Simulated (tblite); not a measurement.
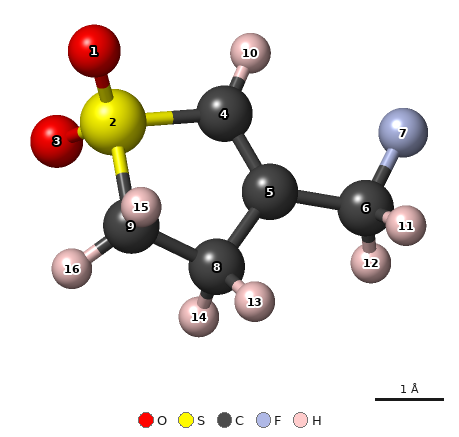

C5H7FO2S, before the relaxation. A ball-and-stick model, seen at a tilt.

All numbers below come from GFN2-xTB geometry optimisation, gas phase in tblite 0.8.0.

```xyz
16

O    -2.1359    2.1062    0.0714
S    -1.4873    1.0502   -0.6628
O    -1.7679    0.7572   -2.0388
C     0.2276    1.1719   -0.4484
C     0.7456    0.0178    0.0400
C     2.1902   -0.2240    0.2879
F     2.9334    0.8883    0.0073
C    -0.2338   -1.0867    0.2800
C    -1.6285   -0.4744    0.2828
H     0.7621    2.0646   -0.6845
H     2.3607   -0.4780    1.3396
H     2.5652   -1.0413   -0.3345
H    -0.0575   -1.5984    1.2373
H    -0.1492   -1.8344   -0.5289
H    -1.9407   -0.1961    1.3011
H    -2.3916   -1.1143   -0.1611
```

Q: Predict the outcome.

A: O1 moves most after the best rigid fit: 0.10 Å. Largest moves by element: O 0.10 Å, H 0.08 Å, F 0.07 Å, C 0.04 Å, S 0.03 Å. Some distances before and after: S2–C4 1.733 → 1.789 Å, C4–C5 1.356 → 1.318 Å, S2–C9 1.800 → 1.833 Å, C5–C8 1.496 → 1.511 Å. Bond angles that change, for instance: O1–S2–O3 123.4° → 117.6°, O1–S2–C4 109.3° → 112.0°, C6–C5–C8 119.3° → 116.7°. The energy falls by 3.58 kcal/mol in 26 geometry steps. The run took 0.51 s on 1 thread of Intel(R) Xeon(R) Processor @ 2.50GHz, on a shared host.

Final geometry:

```xyz
16

O    -2.2146    2.1133    0.0061
S    -1.5120    1.0495   -0.6520
O    -1.8147    0.8077   -2.0344
C     0.2594    1.1848   -0.4395
C     0.7432    0.0504    0.0264
C     2.1884   -0.2378    0.2985
F     2.9799    0.8413    0.0229
C    -0.2338   -1.0739    0.2807
C    -1.6392   -0.5035    0.3128
H     0.7992    2.0708   -0.7043
H     2.3444   -0.4883    1.3555
H     2.5439   -1.0655   -0.3281
H     0.0168   -1.5867    1.2121
H    -0.1342   -1.7994   -0.5315
H    -1.9512   -0.2108    1.3103
H    -2.3833   -1.1432   -0.1472
```

After the run, drawn alike:

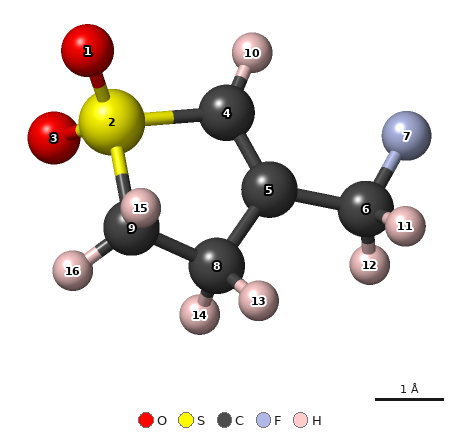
